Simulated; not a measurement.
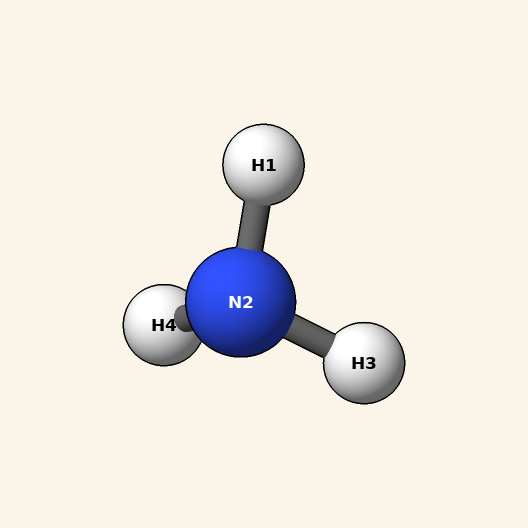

The questions are on Mulliken charges. The computed structure is the end point of a PBE0-D4/def2-TZVP optimisation. Properties computed with RKS PBE0-D4/def2-TZVP.

List the Mulliken charges.

```csv
atom,value (e)
H1,0.23
N2,−0.70
H3,0.23
H4,0.23
```

Mulliken values depend strongly on the basis set and can even reverse the polarity of a bond.

The PBE0-D4/def2-TZVP vibrational analysis behind this (4 atoms in its input) took 1.2 s of wall time on 4 threads (processor not recorded). The program was a development build.
